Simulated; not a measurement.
# HgS: single-point calculation

System: HgS (Fm-3m, 2 atoms in the cell).
Method: DFT, PBE, plane waves, PAW, no spin polarisation.

The structure was built on a prototype by a generator; it need not be a known phase.

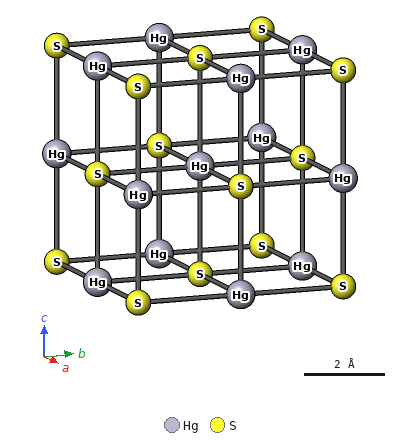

The structure (ball-and-stick view of the cell 4 times as large as that of the calculation, set on its symmetry axes, seen slightly off an axis). An atom can appear more than once, as a periodic image. Near neighbours in the periodic cell (some may lie outside the picture): Hg has 6 S at 2.78 Å; S has 6 Hg at 2.78 Å.

**Results in brief**

```csv
quantity,value
outcome,converged
space group (tolerance 0.01 Å),Fm-3m (225)
electrons treated,26
free energy,−14715.4505 eV
Fermi energy,10.342 eV
pressure,−0.05 GPa
largest force (length of the vector),under 0.001 eV/Å
hardware,"2 threads of Arm Neoverse V2, 24 GiB of memory available, shared host"
wall time,2.4 s (CPU time 4.6 s)
peak memory,0.36 GiB
```

**Remarks**

Settings chosen away from the usual ones: kpoints.mp_grid.shift = [0.5, 0.5, 0.5]. Warnings of the run: the k-point mesh lowers the symmetry that the run can use. Spin–orbit coupling is left out, which matters for Hg.

**The input**
```yaml
crystal:
  lattice:
    - [0.0, 2.7841954942, 2.7841954942]
    - [2.7841954942, 0.0, 2.7841954942]
    - [2.7841954942, 2.7841954942, 0.0]
  atoms:
    - { symbol: Hg, position: [0.5, 0.5, 0.5] }
    - { symbol: S, position: [0.0, 0.0, 0.0] }
basis:
  ecutwfc: 420
  ecutrho_ratio: 4
kpoints:
  mp_grid: { grid: [10, 10, 10], shift: [0.5, 0.5, 0.5] }
hamiltonian:
  xc: pbe
scf:
  occupations: { method: gaussian, width: 0.05 }
output:
  forces: true
  stress: true
  write_density: true
  write_potential: true
  elf: true
  volumetric_format: npy
```

Command:
```bash
dft run input.yaml --threads 2 --pin off --max-ram 2662MiB --backend cpu --events-out ev --progress --plain --runs-dir out
```

**The program's output**
```
Warning: crystal.symmetry: narrowed to the stabiliser of the k-point mesh — unitary ops 48 → 12; excluded 36 operations that carry a point of the 10×10×10 mesh (shift [0.5, 0.5, 0.5]) off the mesh (the run samples exactly the mesh kpoints.mp_grid names, as under crystal.symmetry.detect: false, and its converged state has the mesh's symmetry, not the crystal's; ε∞, the Born charges and the force constants of a linear response (`dielectric:` by the response, `phonons.method: dfpt`) are averaged over those of the crystal's operations that the state keeps within a tolerance, where `mesh_tensors`, `unaveraged_element` or `gamma_mean_max_change_ev_ang2` stands beside them; a row that `dielectric.field_direction` solves alone is averaged likewise, with nothing beside; a Γ-centred mesh of equal divisions is mapped onto itself by every operation and keeps the whole group, as does a half-shifted one under kpoints.further_shifts: images)
Engine: dft, aarch64-unknown-linux-gnu
Pseudopotentials: kind: paw
Pseudopotential: Hg, paw, valence charge 20, recommended cutoff 420 eV (normal), Hg.paw
Pseudopotential: S, paw, valence charge 6, recommended cutoff 420 eV (normal), S.paw
Functional definition: PBE
  parameter kappa = 0.804
  parameter beta = 0.06672455060314922
  exchange = pbe_x(kappa = kappa, mu = beta*pi^2/3)
  correlation = pbe_c(beta = beta)
Crystal: 2 atoms, lattice volume = 43.165 Å³
Basis set: ecut = 420 eV, 869 PW (Γ), exchange–correlation on 54×54×54 points (8 copies of the dense FFT grid, shifted against one another)
Bands: 17, of which v1, the nominal top of the filled ones, is band 13 counted from 1 (12 counted from 0)
Symmetry: 12 space group operations
k-points: 110 of 1000
Non-local potential: Hg, projectors of the file, l = 0: 3, l = 1: 2, l = 2: 2, l = 3: 1
Non-local potential: S, projectors of the file, l = 0: 2, l = 1: 2, l = 2: 2
PAW form: soft (Blöchl's): semilocal exchange-correlation on the pseudo side does not see the compensation charge
PAW one-centre angular grid: Hg, 590 points (default); XC on 64 Gauss nodes
PAW one-centre angular grid: S, 110 points (default); XC on 64 Gauss nodes
Initial density: superposition of atomic densities (neutral atoms: chi_scale 0, normalization atom), corrected by the library's trained network
Initial wavefunctions: pseudopotential atomic-orbital guess
Functional: x = pbe(κ = 0.804, μ = 0.2195149727645171), c = pbe(β = 0.06672455060314922)
SCF iter   1: F=—  HF=-14715.449550 eV  |F-HF|=—  |Δ(HF+E_count)|=         —  Δρ=7.60e-4  dr2=1.99e-4  ethr=1.77e-3  ⟨swp⟩=5.0  Hψ=8981  notcnv=0
preconditioner: auto → Kerker (q_TF=auto, 2.507 Å⁻¹)  [metal: Δε(μ)=0.034 eV  Ē_g=11.284 eV  σ=0.050 eV  W_gap=0.35  n_scr=14 (ndim 8)  ℏωp=24.0 eV  f_vac=0.009  D(μ)=1.25/eV (n_scr^D=14)]
SCF iter   2: F=—  HF=-14715.450455 eV  |F-HF|=—  |Δ(HF+E_count)|=   9.06e-4  Δρ=4.69e-4  dr2=9.25e-5  ethr=7.66e-7  ⟨swp⟩=2.7  Hψ=4453  notcnv=0
SCF iter   3: F=—  HF=-14715.450483 eV  |F-HF|=—  |Δ(HF+E_count)|=   2.79e-5  Δρ=1.37e-4  dr2=6.17e-6  ethr=3.56e-7  ⟨swp⟩=2.0  Hψ=2861  notcnv=0
SCF iter   4: F=—  HF=-14715.450483 eV  |F-HF|=—  |Δ(HF+E_count)|=   5.21e-7  Δρ=6.26e-5  dr2=1.20e-6  ethr=2.37e-8  ⟨swp⟩=2.0  Hψ=2332  notcnv=0
SCF iter   5: F=—  HF=-14715.450484 eV  |F-HF|=—  |Δ(HF+E_count)|=   8.51e-7  Δρ=1.31e-5  dr2=1.14e-7  ethr=4.62e-9  ⟨swp⟩=2.0  Hψ=2861  notcnv=0
SCF iter   6: F=-14715.450484 eV  HF=-14715.450484 eV  |F-HF|=6.92e-9  |Δ(HF+E_count)|=   3.86e-8  Δρ=4.14e-6  dr2=1.02e-8  ethr=3.85e-10  ⟨swp⟩=7.8  Hψ=10053  notcnv=0
SCF 1 converged in 6 iterations: F = -14715.450484 eV  dr2 = 1.02e-8
  greatest PAW one-centre occupation: 1.000 electrons in one spin orbital (limit 2), on the Hg atom at site 0 (counted from 0), in its partial waves of l = 0
```

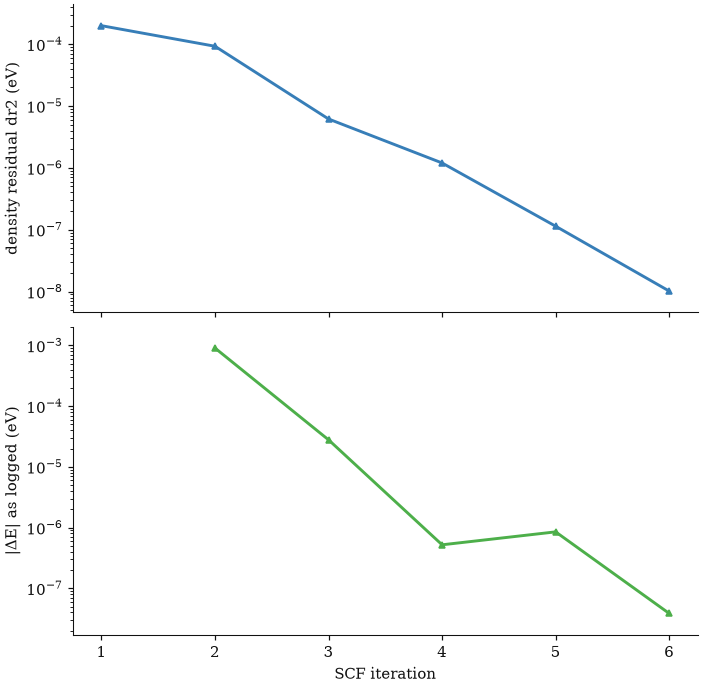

Convergence of the self-consistent field: density residual dr2 and size of the energy change against the SCF iteration. The residual falls at every step.

```
SCF converged after 6 iterations
Free energy (F): -14715.450484 eV
Harris-Foulkes:  -14715.450484 eV  (|F-HF|=6.92e-9)
Internal energy: -14715.448929 eV  (E = F + TS)
E sigma→0 (E₀):  -14715.449707 eV
Entropy (-TS):   -0.001554 eV (-0.777 meV/atom)
Fermi energy:    10.341931 eV
--- Per-component energies (eV) ---
  E_band       = -435.182432
  E_kinetic    = 707.812271
  E_local      = -3032.390790  (includes V_loc(G=0)·N_el)
  E_nonlocal   = 102.558199
  E_hartree    = 1290.248567
  E_xc         = -316.204367
  E_vxc        = -348.033151  (∫ρ·V_xc dr)
  E_paw        = -10544.644387  (= ΣΔE_a)
  E_vpaw       = -445.632181  (= ΣTr[D̂ρ^β])
  E_aug_tail   = 0.000951  (compensation charges beyond the density's cutoff)
  E_ewald      = -2922.829373
  E_smearing   = -0.001554  (= −TS)
  E_closure    = 0.000000  (closes the sum)
  Σ components = -14715.450484   (vs F -14715.450484, Δ=0.00e0)
--- Forces (eV/Å), atoms counted from 1 ---
  atom   1  Hg     0.00000000     0.00000000    -0.00000000
  atom   2  S     -0.00000000    -0.00000000    -0.00000000
  max |Σ_I F_I| component: 3.34e-29 eV/Å
--- Stress (GPa, compression-positive) ---
       -0.051225       0.076965       0.076965
        0.076965      -0.051225       0.076965
        0.076965       0.076965      -0.051225
  P = ⅓ Tr σ = -0.0512 GPa (-0.512 kbar)
--- Band table (eV; the first three rows and the last of 110) ---
  k-point 0: bands = ["-103.7252", "-52.1962", "-52.1962", "-52.1953", "-2.7919", "4.1720", "4.1720", "4.1788", "4.1924", "4.1924", "8.6216", "9.1623", "9.1623", "10.0489", "19.4834", "19.8554", "19.8554"]
  k-point 1: bands = ["-103.7252", "-52.1964", "-52.1962", "-52.1954", "-2.6788", "4.0691", "4.1075", "4.1509", "4.2158", "4.2459", "7.7177", "9.1147", "9.4294", "11.1052", "18.4260", "18.9179", "19.4173"]
  k-point 2: bands = ["-103.7252", "-52.1968", "-52.1963", "-52.1955", "-2.4184", "3.8992", "3.9380", "4.0544", "4.2927", "4.3363", "6.6747", "9.3562", "9.8372", "12.3069", "16.8278", "17.9467", "18.0482"]
  k-point 109: bands = ["-103.7252", "-52.1970", "-52.1966", "-52.1965", "-1.6875", "3.3670", "3.6425", "3.7060", "4.5086", "4.5130", "5.5585", "9.8507", "10.3438", "13.9571", "14.2334", "16.2518", "17.0274"]
```

**File rho_z.tsv**
```
# z_ang	rho[e/angstrom^3]
# format = dft-planar-average/11
# lattice	0.000000000	2.784195494	2.784195494
# lattice	2.784195494	0.000000000	2.784195494
# lattice	2.784195494	2.784195494	0.000000000
# sites	2
# site	80	2.784195494	2.784195494	2.784195494
# site	16	0.000000000	0.000000000	0.000000000
0.000000	3.046421e-1
0.145831	3.068579e-1
0.291663	3.110947e-1
0.437494	3.128611e-1
0.583325	3.107620e-1
0.729157	3.091434e-1
0.874988	3.223099e-1
1.020820	3.752386e-1
1.166651	4.872785e-1
1.312482	6.576027e-1
1.458314	8.674617e-1
1.604145	1.084038e0
1.749976	1.265171e0
1.895808	1.369495e0
2.041639	1.369495e0
2.187471	1.265171e0
2.333302	1.084038e0
2.479133	8.674617e-1
2.624965	6.576027e-1
2.770796	4.872785e-1
2.916627	3.752386e-1
3.062459	3.223099e-1
3.208290	3.091434e-1
3.354122	3.107620e-1
3.499953	3.128611e-1
3.645784	3.110947e-1
3.791616	3.068579e-1
```

**File v_z.tsv**
```
# z_ang	v_es[eV]	v_tot[eV]
# format = dft-planar-average/11
# xc	pbe
# density_cutoff_ev	1680
# datasets	Hg=:simpson_from_first_knot:soft	S=:simpson_from_first_knot:soft
# lattice	0.000000000	2.784195494	2.784195494
# lattice	2.784195494	0.000000000	2.784195494
# lattice	2.784195494	2.784195494	0.000000000
# sites	2
# site	80	2.784195494	2.784195494	2.784195494
# site	16	0.000000000	0.000000000	0.000000000
0.000000	6.809840e0	-3.585895e0
0.145831	6.854867e0	-3.491098e0
0.291663	7.011259e0	-3.198657e0
0.437494	7.342361e0	-2.696524e0
0.583325	7.889588e0	-2.034763e0
0.729157	8.495556e0	-1.430411e0
0.874988	8.731625e0	-1.289057e0
1.020820	8.297998e0	-1.877289e0
1.166651	7.300035e0	-3.084610e0
1.312482	6.105179e0	-4.528226e0
1.458314	5.020023e0	-5.872812e0
1.604145	4.179295e0	-6.947491e0
1.749976	3.624048e0	-7.675454e0
1.895808	3.351255e0	-8.039724e0
2.041639	3.351255e0	-8.039724e0
2.187471	3.624048e0	-7.675454e0
2.333302	4.179295e0	-6.947491e0
2.479133	5.020023e0	-5.872812e0
2.624965	6.105179e0	-4.528226e0
2.770796	7.300035e0	-3.084610e0
2.916627	8.297998e0	-1.877289e0
3.062459	8.731625e0	-1.289057e0
3.208290	8.495556e0	-1.430411e0
3.354122	7.889588e0	-2.034763e0
3.499953	7.342361e0	-2.696524e0
3.645784	7.011259e0	-3.198657e0
3.791616	6.854867e0	-3.491098e0
```

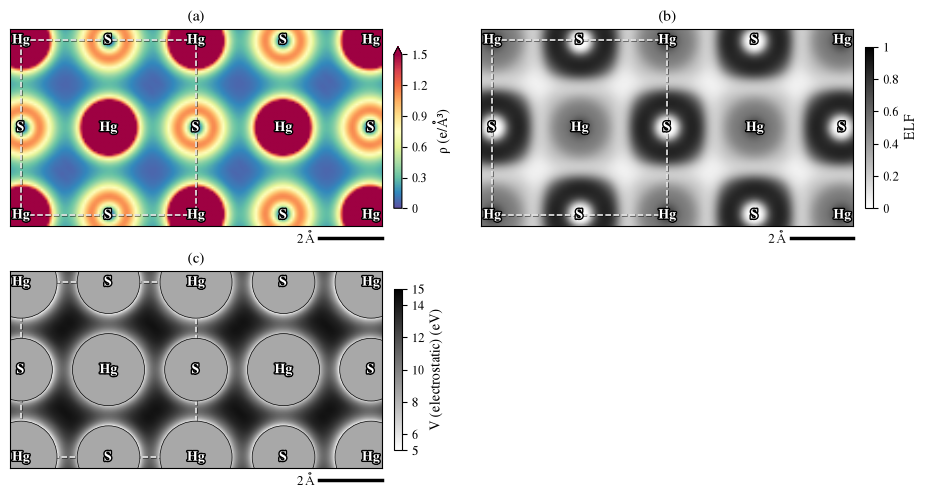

(a) valence charge density (pseudo); (b) ELF; (c) electrostatic potential energy of an electron on the (010) plane of the conventional cell. Grey discs, where drawn, cover atomic cores. Hg–S (2.78 Å): the density is about 0.29 e/Å³ at the midpoint; the ELF peaks at about 0.85 in the valence shell of S, 0.8 Å from its nucleus, and drops to about 0.20 between the two atoms; a polar contact without a shared pair, in a metal. Away from the nuclei the density in this plane falls to 0.07 e/Å³ at its lowest. The strong features right at Hg lie inside the PAW spheres (semicore, d or f shells) and say nothing about bonding. Outside the cores the potential energy rises away from the atoms and is highest about 1.9 Å from the nearest atoms; outside the discs it spans about 8 eV, and its zero is arbitrary. Core electrons are frozen (PAW), so the fields are smoothed inside the atomic spheres.

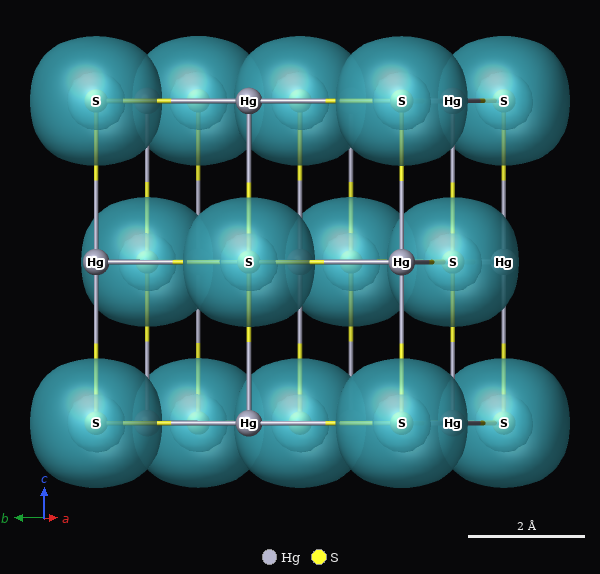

Isosurface of the electron localisation function at 0.65 (cyan), seen at an oblique angle. Only the valence region is drawn (cores and ρ < 0.01 e/Å³ removed). Sticks mark near contacts. The outline is the cell set on symmetry axes. Profiles from the grid: Hg–S (2.78 Å): the ELF peaks at about 0.85 in the valence shell of S, 0.8 Å from its nucleus, and drops to about 0.20 between the two atoms (a polar contact without a shared pair, in a metal).
